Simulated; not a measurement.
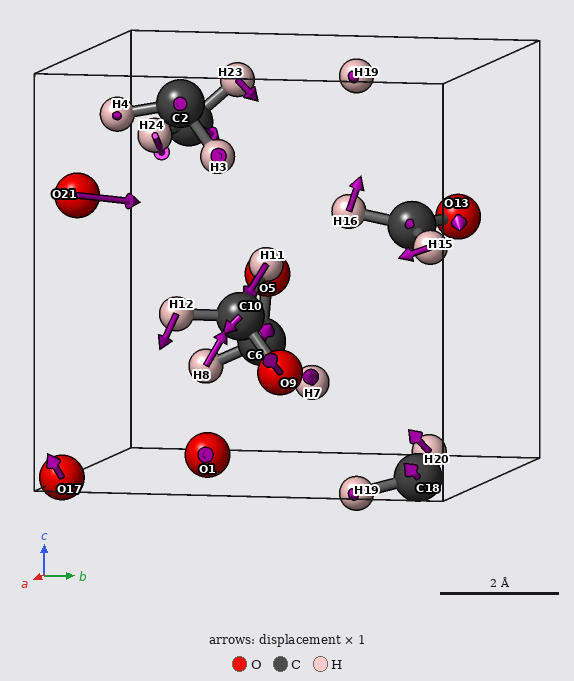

A relaxation of an amorphous cell of composition H$_{2}$CO. The starting structure is drawn; purple arrows show the displacements, at their true length.

The picture is a ball-and-stick view of the cell of the calculation, seen slightly off an axis.

The cell holds 6 H2CO. The run prepares the start of a later molecular dynamics calculation, from a guessed geometry.

Level of theory: DFT r2SCAN, scalar-relativistic, plane waves, PAW. (plane-wave cutoff 500 eV; k-point mesh 1 × 1 × 1; occupations fermi dirac; smearing width 0.05 eV; no spin polarisation; atoms relaxed in a fixed cell; force threshold 0.3 eV/Å; at most 15 steps)

Question: What happened in the run?

Answer: The largest move is that of an O atom, 1.29 Å along [−3 3 −1]. Largest moves by element: O 1.29 Å, H 1.16 Å, C 0.88 Å. The lattice vectors keep their values. Near-neighbour distances that change, for instance: C–O 1.220 → 1.205 Å, C–H 1.104 → 1.118 Å. After 10 accepted moves (12 points after the start) the energy has fallen by 1.318 eV per cell of the calculation. Largest force component: 1.7 eV/Å at the start, 0.3 eV/Å at the end. The line search rejected the trial step at point 9 of the run, counted from 0. 1 step only repeated the SCF at the same geometry. The forces were under the threshold at step 7 (counted from 0), but the run went on from there. Cost: 3 min on 1 thread of Arm Neoverse V2 (shared host), peak memory 0.68 GiB.

Limits of the set-up: the program's low-accuracy preset was used; the periodic images lie only 7.2 Å apart, so the values are limited by the cell's size.
